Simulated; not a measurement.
CH4SSi2: molecular dynamics (part 1 of 4)

- system: CH4SSi2, SMILES C1=[SiH][SiH2]S1
- method: RKS revPBE/6-31G*

It belongs to a series of runs on one base structure; here: dynamics from the last frame of an earlier run. Figures and captions count atoms from 1; the log counts them from 0 in places.

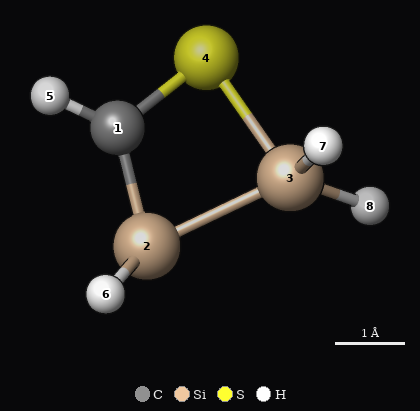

*The structure as given in the input (ball-and-stick view, seen at a tilt; atoms are numbered from 1 in the order of the input).*

Bond lengths as drawn: C–H 1.11 Å, C–S 1.76 Å, C–Si 1.78 Å, H–Si 1.50 to 1.54 Å, Si–Si 2.32 Å and S–Si 2.27 Å.

The input
```yaml
crystal:
  periodic: [false, false, false]
  atoms:
    - { symbol: C, position_ang: [-0.677975, 0.92328, -0.761118] }
    - { symbol: Si, position_ang: [-0.378248, 0.900604, 0.996666] }
    - { symbol: Si, position_ang: [0.415744, -1.185629, 0.364298] }
    - { symbol: S, position_ang: [-0.828388, -0.687539, -1.462845] }
    - { symbol: H, position_ang: [-0.897282, 1.794035, -1.407259] }
    - { symbol: H, position_ang: [0.579118, 2.026762, 1.424197] }
    - { symbol: H, position_ang: [1.832382, -1.242498, -0.181988] }
    - { symbol: H, position_ang: [0.084512, -2.463708, 1.067222] }
basis:
  gaussian: { orbitals: "6-31G*" }
hamiltonian:
  xc: revpbe
md:
  timestep: 1.0
  n_steps: 100
  ensemble: nve
  temperature: 300.0
  initial_velocities: maxwell_boltzmann
  seed: 655007
  masses: [{ species: H, mass: 3.016 }]
scf:
  lower_state_search: "off"
```

Hardware: 1 thread of Intel Xeon (Granite Rapids), 64 GiB of memory available, shared host.

Launched with:
```bash
dft run input.yaml --threads 1 --pin off --max-ram 2048MiB --backend cpu --events-out ev --progress --plain --runs-dir out
```

Output
```
Engine: dft, x86_64-unknown-linux-gnu
Functional definition: revPBE
  parameter kappa = 1.245
  parameter beta = 0.06672455060314922
  exchange = pbe_x(kappa = kappa, mu = beta*pi^2/3)
  correlation = pbe_c(beta = beta)
these checks for a lower state are left out or cut short: stability, starts, cluster_reference, orbital_swaps, neighbouring_geometries, increment
957 factors; their error is unknown
mean field evaluation 1: about -27677.8495 eV, gradient 4.9e1 eV
mean field evaluation 2: about -27648.5730 eV, gradient 9.7e1 eV
mean field evaluation 4: about -27683.9927 eV, gradient 1.1e1 eV
mean field evaluation 8: about -27684.5774 eV, gradient 4.1e-2 eV
mean field evaluation 16: about -27684.4831 eV, gradient 8.2e-5 eV
mean field -27684.48311146 eV, -1017.3859891295 hartree, gradient 6.6e-7 eV, S^2 0.000000; 0 other end points of the search recorded, 0 dependent functions left out
the calculation of the forces begins
reference -27684.48315677 eV, -1017.3859907946 hartree; 27, 27 occupied and 53, 53 virtual orbitals, 957 factors
md step     0: t =     0.00 fs  T =   300.0 K  F+E_penalty+E_count = -27684.48311146 eV  E_kin = 0.232668 eV  conserved = -27684.25044346 eV  (20 SCF iters)
these checks for a lower state are left out or cut short: stability, starts, cluster_reference, orbital_swaps, neighbouring_geometries, increment
957 factors; their error is unknown
mean field -27684.48965343 eV, -1017.3862295424 hartree, gradient 1.8e-6 eV, S^2 0.000000; 0 other end points of the search recorded, 0 dependent functions left out
the calculation of the forces begins
reference -27684.48969879 eV, -1017.3862312094 hartree; 27, 27 occupied and 53, 53 virtual orbitals, 957 factors
md step     1: t =     1.00 fs  T =   308.4 K  F+E_penalty+E_count = -27684.48965343 eV  E_kin = 0.239202 eV  conserved = -27684.25045175 eV  (22 SCF iters)
[... from here on the SCF iterations and repeated set-up lines of each step are left out, up to the last step ...]
md step     2: t =     2.00 fs  T =   309.7 K  F+E_penalty+E_count = -27684.49058015 eV  E_kin = 0.240161 eV  conserved = -27684.25041934 eV  (22 SCF iters)
md step     3: t =     3.00 fs  T =   304.3 K  F+E_penalty+E_count = -27684.48636228 eV  E_kin = 0.235998 eV  conserved = -27684.25036402 eV  (22 SCF iters)
md step     4: t =     4.00 fs  T =   293.4 K  F+E_penalty+E_count = -27684.47784258 eV  E_kin = 0.227545 eV  conserved = -27684.25029732 eV  (22 SCF iters)
md step     5: t =     5.00 fs  T =   278.3 K  F+E_penalty+E_count = -27684.46605329 eV  E_kin = 0.215830 eV  conserved = -27684.25022343 eV  (22 SCF iters)
md step     6: t =     6.00 fs  T =   260.4 K  F+E_penalty+E_count = -27684.45213829 eV  E_kin = 0.201994 eV  conserved = -27684.25014425 eV  (22 SCF iters)
md step     7: t =     7.00 fs  T =   241.5 K  F+E_penalty+E_count = -27684.43732805 eV  E_kin = 0.187267 eV  conserved = -27684.25006092 eV  (22 SCF iters)
md step     8: t =     8.00 fs  T =   223.0 K  F+E_penalty+E_count = -27684.42293224 eV  E_kin = 0.172957 eV  conserved = -27684.24997572 eV  (22 SCF iters)
md step     9: t =     9.00 fs  T =   206.8 K  F+E_penalty+E_count = -27684.41030644 eV  E_kin = 0.160410 eV  conserved = -27684.24989672 eV  (22 SCF iters)
md step    10: t =    10.00 fs  T =   194.5 K  F+E_penalty+E_count = -27684.40071687 eV  E_kin = 0.150875 eV  conserved = -27684.24984178 eV  (22 SCF iters)
md step    11: t =    11.00 fs  T =   187.2 K  F+E_penalty+E_count = -27684.39503928 eV  E_kin = 0.145202 eV  conserved = -27684.24983764 eV  (22 SCF iters)
md step    12: t =    12.00 fs  T =   184.9 K  F+E_penalty+E_count = -27684.39334059 eV  E_kin = 0.143437 eV  conserved = -27684.24990356 eV  (22 SCF iters)
md step    13: t =    13.00 fs  T =   186.4 K  F+E_penalty+E_count = -27684.39459304 eV  E_kin = 0.144562 eV  conserved = -27684.25003066 eV  (22 SCF iters)
md step    14: t =    14.00 fs  T =   189.1 K  F+E_penalty+E_count = -27684.39682626 eV  E_kin = 0.146651 eV  conserved = -27684.25017560 eV  (22 SCF iters)
md step    15: t =    15.00 fs  T =   190.2 K  F+E_penalty+E_count = -27684.39779749 eV  E_kin = 0.147517 eV  conserved = -27684.25028049 eV  (22 SCF iters)
md step    16: t =    16.00 fs  T =   187.7 K  F+E_penalty+E_count = -27684.39588455 eV  E_kin = 0.145581 eV  conserved = -27684.25030394 eV  (22 SCF iters)
md step    17: t =    17.00 fs  T =   181.1 K  F+E_penalty+E_count = -27684.39073149 eV  E_kin = 0.140491 eV  conserved = -27684.25024088 eV  (22 SCF iters)
md step    18: t =    18.00 fs  T =   171.8 K  F+E_penalty+E_count = -27684.38333946 eV  E_kin = 0.133219 eV  conserved = -27684.25012075 eV  (22 SCF iters)
md step    19: t =    19.00 fs  T =   162.0 K  F+E_penalty+E_count = -27684.37561901 eV  E_kin = 0.125628 eV  conserved = -27684.24999051 eV  (22 SCF iters)
md step    20: t =    20.00 fs  T =   154.4 K  F+E_penalty+E_count = -27684.36965114 eV  E_kin = 0.119754 eV  conserved = -27684.24989669 eV  (22 SCF iters)
md step    21: t =    21.00 fs  T =   151.0 K  F+E_penalty+E_count = -27684.36694357 eV  E_kin = 0.117072 eV  conserved = -27684.24987189 eV  (22 SCF iters)
md step    22: t =    22.00 fs  T =   152.1 K  F+E_penalty+E_count = -27684.36790192 eV  E_kin = 0.117973 eV  conserved = -27684.24992891 eV  (22 SCF iters)
md step    23: t =    23.00 fs  T =   156.8 K  F+E_penalty+E_count = -27684.37163872 eV  E_kin = 0.121585 eV  conserved = -27684.25005367 eV  (22 SCF iters)
md step    24: t =    24.00 fs  T =   162.4 K  F+E_penalty+E_count = -27684.37619710 eV  E_kin = 0.125988 eV  conserved = -27684.25020871 eV  (22 SCF iters)
md step    25: t =    25.00 fs  T =   166.1 K  F+E_penalty+E_count = -27684.37916928 eV  E_kin = 0.128830 eV  conserved = -27684.25033881 eV  (22 SCF iters)
md step    26: t =    26.00 fs  T =   165.3 K  F+E_penalty+E_count = -27684.37857871 eV  E_kin = 0.128189 eV  conserved = -27684.25038961 eV  (22 SCF iters)
md step    27: t =    27.00 fs  T =   159.1 K  F+E_penalty+E_count = -27684.37370415 eV  E_kin = 0.123365 eV  conserved = -27684.25033908 eV  (22 SCF iters)
md step    28: t =    28.00 fs  T =   148.5 K  F+E_penalty+E_count = -27684.36539233 eV  E_kin = 0.115174 eV  conserved = -27684.25021804 eV  (22 SCF iters)
md step    29: t =    29.00 fs  T =   136.0 K  F+E_penalty+E_count = -27684.35557207 eV  E_kin = 0.105477 eV  conserved = -27684.25009538 eV  (22 SCF iters)
md step    30: t =    30.00 fs  T =   124.0 K  F+E_penalty+E_count = -27684.34620116 eV  E_kin = 0.096171 eV  conserved = -27684.25002993 eV  (22 SCF iters)
md step    31: t =    31.00 fs  T =   113.9 K  F+E_penalty+E_count = -27684.33837855 eV  E_kin = 0.088353 eV  conserved = -27684.25002507 eV  (22 SCF iters)
md step    32: t =    32.00 fs  T =   106.0 K  F+E_penalty+E_count = -27684.33227790 eV  E_kin = 0.082244 eV  conserved = -27684.25003366 eV  (22 SCF iters)
md step    33: t =    33.00 fs  T =   100.3 K  F+E_penalty+E_count = -27684.32783140 eV  E_kin = 0.077824 eV  conserved = -27684.25000772 eV  (22 SCF iters)
md step    34: t =    34.00 fs  T =    97.4 K  F+E_penalty+E_count = -27684.32544585 eV  E_kin = 0.075504 eV  conserved = -27684.24994234 eV  (22 SCF iters)
md step    35: t =    35.00 fs  T =    98.3 K  F+E_penalty+E_count = -27684.32610802 eV  E_kin = 0.076234 eV  conserved = -27684.24987373 eV  (22 SCF iters)
md step    36: t =    36.00 fs  T =   104.4 K  F+E_penalty+E_count = -27684.33085630 eV  E_kin = 0.081007 eV  conserved = -27684.24984975 eV  (22 SCF iters)
md step    37: t =    37.00 fs  T =   116.3 K  F+E_penalty+E_count = -27684.34005852 eV  E_kin = 0.090160 eV  conserved = -27684.24989827 eV  (22 SCF iters)
md step    38: t =    38.00 fs  T =   132.7 K  F+E_penalty+E_count = -27684.35296448 eV  E_kin = 0.102950 eV  conserved = -27684.25001491 eV  (22 SCF iters)
md step    39: t =    39.00 fs  T =   151.6 K  F+E_penalty+E_count = -27684.36773268 eV  E_kin = 0.117561 eV  conserved = -27684.25017205 eV  (22 SCF iters)
md step    40: t =    40.00 fs  T =   169.6 K  F+E_penalty+E_count = -27684.38185712 eV  E_kin = 0.131530 eV  conserved = -27684.25032715 eV  (22 SCF iters)
md step    41: t =    41.00 fs  T =   183.6 K  F+E_penalty+E_count = -27684.39283894 eV  E_kin = 0.142404 eV  conserved = -27684.25043453 eV  (22 SCF iters)
md step    42: t =    42.00 fs  T =   191.4 K  F+E_penalty+E_count = -27684.39893024 eV  E_kin = 0.148476 eV  conserved = -27684.25045432 eV  (22 SCF iters)
md step    43: t =    43.00 fs  T =   192.6 K  F+E_penalty+E_count = -27684.39977706 eV  E_kin = 0.149410 eV  conserved = -27684.25036684 eV  (22 SCF iters)
md step    44: t =    44.00 fs  T =   188.9 K  F+E_penalty+E_count = -27684.39671713 eV  E_kin = 0.146526 eV  conserved = -27684.25019090 eV  (22 SCF iters)
md step    45: t =    45.00 fs  T =   183.7 K  F+E_penalty+E_count = -27684.39246513 eV  E_kin = 0.142475 eV  conserved = -27684.24998990 eV  (22 SCF iters)
md step    46: t =    46.00 fs  T =   180.9 K  F+E_penalty+E_count = -27684.39012109 eV  E_kin = 0.140274 eV  conserved = -27684.24984748 eV  (22 SCF iters)
md step    47: t =    47.00 fs  T =   183.2 K  F+E_penalty+E_count = -27684.39187789 eV  E_kin = 0.142055 eV  conserved = -27684.24982297 eV  (22 SCF iters)
md step    48: t =    48.00 fs  T =   191.1 K  F+E_penalty+E_count = -27684.39812635 eV  E_kin = 0.148215 eV  conserved = -27684.24991104 eV  (22 SCF iters)
md step    49: t =    49.00 fs  T =   203.0 K  F+E_penalty+E_count = -27684.40750416 eV  E_kin = 0.157450 eV  conserved = -27684.25005391 eV  (22 SCF iters)
md step    50: t =    50.00 fs  T =   216.1 K  F+E_penalty+E_count = -27684.41776313 eV  E_kin = 0.167581 eV  conserved = -27684.25018223 eV  (22 SCF iters)
md step    51: t =    51.00 fs  T =   227.7 K  F+E_penalty+E_count = -27684.42682997 eV  E_kin = 0.176574 eV  conserved = -27684.25025583 eV  (22 SCF iters)
md step    52: t =    52.00 fs  T =   236.2 K  F+E_penalty+E_count = -27684.43345405 eV  E_kin = 0.183181 eV  conserved = -27684.25027329 eV  (22 SCF iters)
md step    53: t =    53.00 fs  T =   241.1 K  F+E_penalty+E_count = -27684.43727088 eV  E_kin = 0.187014 eV  conserved = -27684.25025655 eV  (22 SCF iters)
md step    54: t =    54.00 fs  T =   242.7 K  F+E_penalty+E_count = -27684.43848612 eV  E_kin = 0.188255 eV  conserved = -27684.25023067 eV  (22 SCF iters)
md step    55: t =    55.00 fs  T =   241.5 K  F+E_penalty+E_count = -27684.43748432 eV  E_kin = 0.187274 eV  conserved = -27684.25021076 eV  (22 SCF iters)
md step    56: t =    56.00 fs  T =   237.7 K  F+E_penalty+E_count = -27684.43457004 eV  E_kin = 0.184369 eV  conserved = -27684.25020079 eV  (22 SCF iters)
md step    57: t =    57.00 fs  T =   231.7 K  F+E_penalty+E_count = -27684.42990011 eV  E_kin = 0.179707 eV  conserved = -27684.25019337 eV  (22 SCF iters)
md step    58: t =    58.00 fs  T =   223.6 K  F+E_penalty+E_count = -27684.42359207 eV  E_kin = 0.173417 eV  conserved = -27684.25017535 eV  (22 SCF iters)
md step    59: t =    59.00 fs  T =   213.8 K  F+E_penalty+E_count = -27684.41593921 eV  E_kin = 0.165808 eV  conserved = -27684.25013156 eV  (22 SCF iters)
md step    60: t =    60.00 fs  T =   203.2 K  F+E_penalty+E_count = -27684.40764777 eV  E_kin = 0.157593 eV  conserved = -27684.25005462 eV  (22 SCF iters)
md step    61: t =    61.00 fs  T =   193.4 K  F+E_penalty+E_count = -27684.39995406 eV  E_kin = 0.150001 eV  conserved = -27684.24995280 eV  (22 SCF iters)
md step    62: t =    62.00 fs  T =   186.5 K  F+E_penalty+E_count = -27684.39446915 eV  E_kin = 0.144610 eV  conserved = -27684.24985907 eV  (22 SCF iters)
md step    63: t =    63.00 fs  T =   184.2 K  F+E_penalty+E_count = -27684.39265886 eV  E_kin = 0.142838 eV  conserved = -27684.24982110 eV  (22 SCF iters)
md step    64: t =    64.00 fs  T =   187.3 K  F+E_penalty+E_count = -27684.39511910 eV  E_kin = 0.145248 eV  conserved = -27684.24987127 eV  (22 SCF iters)
md step    65: t =    65.00 fs  T =   194.8 K  F+E_penalty+E_count = -27684.40108091 eV  E_kin = 0.151081 eV  conserved = -27684.24999995 eV  (22 SCF iters)
md step    66: t =    66.00 fs  T =   204.3 K  F+E_penalty+E_count = -27684.40856717 eV  E_kin = 0.158416 eV  conserved = -27684.25015123 eV  (23 SCF iters)
md step    67: t =    67.00 fs  T =   212.7 K  F+E_penalty+E_count = -27684.41523923 eV  E_kin = 0.164984 eV  conserved = -27684.25025539 eV  (23 SCF iters)
md step    68: t =    68.00 fs  T =   218.2 K  F+E_penalty+E_count = -27684.41946065 eV  E_kin = 0.169190 eV  conserved = -27684.25027030 eV  (23 SCF iters)
md step    69: t =    69.00 fs  T =   220.2 K  F+E_penalty+E_count = -27684.42096041 eV  E_kin = 0.170760 eV  conserved = -27684.25020069 eV  (23 SCF iters)
md step    70: t =    70.00 fs  T =   220.1 K  F+E_penalty+E_count = -27684.42078420 eV  E_kin = 0.170695 eV  conserved = -27684.25008923 eV  (23 SCF iters)
md step    71: t =    71.00 fs  T =   220.1 K  F+E_penalty+E_count = -27684.42065658 eV  E_kin = 0.170666 eV  conserved = -27684.24999099 eV  (23 SCF iters)
md step    72: t =    72.00 fs  T =   222.0 K  F+E_penalty+E_count = -27684.42212839 eV  E_kin = 0.172178 eV  conserved = -27684.24995048 eV  (23 SCF iters)
md step    73: t =    73.00 fs  T =   226.8 K  F+E_penalty+E_count = -27684.42587241 eV  E_kin = 0.175885 eV  conserved = -27684.24998774 eV  (23 SCF iters)
md step    74: t =    74.00 fs  T =   233.7 K  F+E_penalty+E_count = -27684.43135177 eV  E_kin = 0.181256 eV  conserved = -27684.25009547 eV  (23 SCF iters)
md step    75: t =    75.00 fs  T =   240.7 K  F+E_penalty+E_count = -27684.43692916 eV  E_kin = 0.186688 eV  conserved = -27684.25024152 eV  (23 SCF iters)
md step    76: t =    76.00 fs  T =   245.0 K  F+E_penalty+E_count = -27684.44037141 eV  E_kin = 0.189992 eV  conserved = -27684.25037901 eV  (23 SCF iters)
md step    77: t =    77.00 fs  T =   243.9 K  F+E_penalty+E_count = -27684.43959632 eV  E_kin = 0.189136 eV  conserved = -27684.25046001 eV  (23 SCF iters)
md step    78: t =    78.00 fs  T =   235.9 K  F+E_penalty+E_count = -27684.43342027 eV  E_kin = 0.182967 eV  conserved = -27684.25045369 eV  (23 SCF iters)
md step    79: t =    79.00 fs  T =   221.3 K  F+E_penalty+E_count = -27684.42201228 eV  E_kin = 0.171648 eV  conserved = -27684.25036466 eV  (23 SCF iters)
md step    80: t =    80.00 fs  T =   201.9 K  F+E_penalty+E_count = -27684.40682082 eV  E_kin = 0.156591 eV  conserved = -27684.25022950 eV  (23 SCF iters)
md step    81: t =    81.00 fs  T =   180.4 K  F+E_penalty+E_count = -27684.39000830 eV  E_kin = 0.139912 eV  conserved = -27684.25009630 eV  (23 SCF iters)
md step    82: t =    82.00 fs  T =   159.5 K  F+E_penalty+E_count = -27684.37371826 eV  E_kin = 0.123723 eV  conserved = -27684.24999493 eV  (23 SCF iters)
md step    83: t =    83.00 fs  T =   141.4 K  F+E_penalty+E_count = -27684.35960825 eV  E_kin = 0.109683 eV  conserved = -27684.24992494 eV  (23 SCF iters)
md step    84: t =    84.00 fs  T =   127.6 K  F+E_penalty+E_count = -27684.34883282 eV  E_kin = 0.098963 eV  conserved = -27684.24986996 eV  (24 SCF iters)
md step    85: t =    85.00 fs  T =   119.2 K  F+E_penalty+E_count = -27684.34227766 eV  E_kin = 0.092456 eV  conserved = -27684.24982133 eV  (24 SCF iters)
md step    86: t =    86.00 fs  T =   117.2 K  F+E_penalty+E_count = -27684.34069020 eV  E_kin = 0.090900 eV  conserved = -27684.24979025 eV  (24 SCF iters)
md step    87: t =    87.00 fs  T =   122.1 K  F+E_penalty+E_count = -27684.34452075 eV  E_kin = 0.094721 eV  conserved = -27684.24979994 eV  (24 SCF iters)
md step    88: t =    88.00 fs  T =   133.7 K  F+E_penalty+E_count = -27684.35357754 eV  E_kin = 0.103709 eV  conserved = -27684.24986872 eV  (23 SCF iters)
md step    89: t =    89.00 fs  T =   150.5 K  F+E_penalty+E_count = -27684.36674642 eV  E_kin = 0.116750 eV  conserved = -27684.24999671 eV  (23 SCF iters)
md step    90: t =    90.00 fs  T =   170.0 K  F+E_penalty+E_count = -27684.38197869 eV  E_kin = 0.131815 eV  conserved = -27684.25016333 eV  (23 SCF iters)
md step    91: t =    91.00 fs  T =   188.6 K  F+E_penalty+E_count = -27684.39659835 eV  E_kin = 0.146264 eV  conserved = -27684.25033396 eV  (23 SCF iters)
md step    92: t =    92.00 fs  T =   202.9 K  F+E_penalty+E_count = -27684.40784174 eV  E_kin = 0.157373 eV  conserved = -27684.25046891 eV  (23 SCF iters)
md step    93: t =    93.00 fs  T =   210.1 K  F+E_penalty+E_count = -27684.41347979 eV  E_kin = 0.162945 eV  conserved = -27684.25053470 eV  (23 SCF iters)
md step    94: t =    94.00 fs  T =   208.7 K  F+E_penalty+E_count = -27684.41235767 eV  E_kin = 0.161845 eV  conserved = -27684.25051221 eV  (23 SCF iters)
md step    95: t =    95.00 fs  T =   199.0 K  F+E_penalty+E_count = -27684.40471234 eV  E_kin = 0.154309 eV  conserved = -27684.25040288 eV  (23 SCF iters)
md step    96: t =    96.00 fs  T =   183.0 K  F+E_penalty+E_count = -27684.39215775 eV  E_kin = 0.141926 eV  conserved = -27684.25023208 eV  (23 SCF iters)
md step    97: t =    97.00 fs  T =   164.1 K  F+E_penalty+E_count = -27684.37728681 eV  E_kin = 0.127241 eV  conserved = -27684.25004573 eV  (23 SCF iters)
md step    98: t =    98.00 fs  T =   145.8 K  F+E_penalty+E_count = -27684.36295988 eV  E_kin = 0.113066 eV  conserved = -27684.24989410 eV  (23 SCF iters)
md step    99: t =    99.00 fs  T =   131.1 K  F+E_penalty+E_count = -27684.35152009 eV  E_kin = 0.101708 eV  conserved = -27684.24981167 eV  (23 SCF iters)
these checks for a lower state are left out or cut short: stability, starts, cluster_reference, orbital_swaps, neighbouring_geometries, increment
957 factors; their error is unknown
mean field -27684.34425271 eV, -1017.3808861644 hartree, gradient 2.0e-6 eV, S^2 0.000000; 0 other end points of the search recorded, 0 dependent functions left out
the calculation of the forces begins
reference -27684.34429732 eV, -1017.3808878039 hartree; 27, 27 occupied and 53, 53 virtual orbitals, 957 factors
md step   100: t =   100.00 fs  T =   121.8 K  F+E_penalty+E_count = -27684.34425271 eV  E_kin = 0.094449 eV  conserved = -27684.24980341 eV  (23 SCF iters)
```

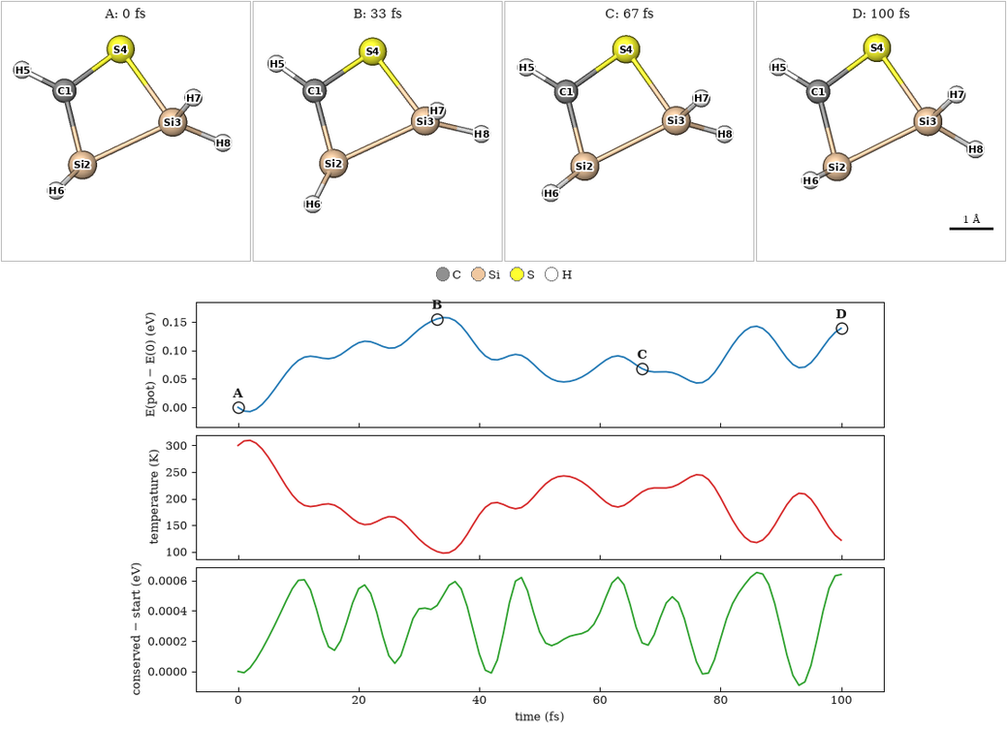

*Frames of the molecular dynamics (ball-and-stick, seen at a tilt) above the curves, on which the letters mark them.*

The trajectory kept here has 101 frames over 100 fs. The temperature starts at 300 K, ranges from 97 to 310 K and averages 196 K over the second half. The potential energy ends 0.139 eV above its first value. The conserved quantity stays within 0.00074 eV. After an unweighted best fit of the last frame on the first, the root-mean-square displacement is 0.10 Å.

Timing: the revPBE/6-31G* dynamics run behind this (8 atoms in its input) needed 1.8 min of wall time on one thread of Intel Xeon 6975P-C (Granite Rapids). The machine was shared, so the time is rough. The program was a development build.
